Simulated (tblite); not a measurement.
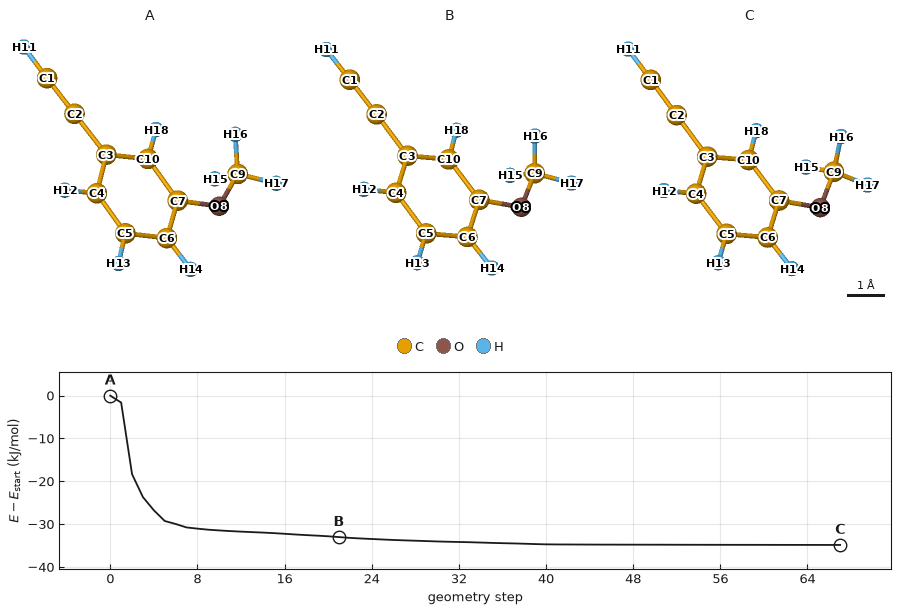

Frames of a relaxation of C₉H₈O, marked on the history of the run. A ball-and-stick model, seen at a tilt.

All numbers below come from GFN2-xTB geometry optimisation, gas phase in tblite. 

Question: Describe the path.

Answer: The energy falls by 34.8 kJ/mol in 67 geometry steps. The atom that moves furthest after the best rigid fit is H15 (0.43 Å). By element the largest moves are H 0.43 Å, C 0.16 Å, O 0.05 Å. Near-neighbour distances that change, for instance: C9–H17 1.129 → 1.089 Å, C4–C5 1.350 → 1.384 Å, C1–C2 1.230 → 1.200 Å, C9–H15 1.118 → 1.095 Å. Among the angles between lasting bonds that change: C7–O8–C9 127.3° → 118.6°, O8–C9–H17 112.5° → 105.7°, O8–C9–H15 106.5° → 111.6°. Cost: 1.3 s on 1 thread of Intel(R) Xeon(R) Processor @ 2.50GHz, with other jobs on the host. From step 0 to 21: H15 moves most (0.17 Å), energy −33.0 kJ/mol. From step 21 to 67: H15 moves most (0.27 Å), energy −1.83 kJ/mol.

```csv
step,"E − E(0), kJ/mol"
0,0.00
1,-1.62
2,-18.33
3,-23.68
4,-26.74
5,-29.25
6,-29.94
7,-30.75
8,-31.03
9,-31.28
10,-31.45
13,-31.84
16,-32.23
19,-32.67
22,-33.19
25,-33.56
28,-33.85
31,-34.09
34,-34.28
37,-34.48
40,-34.69
43,-34.74
46,-34.76
49,-34.77
52,-34.79
55,-34.80
58,-34.81
61,-34.82
64,-34.83
67,-34.84
```
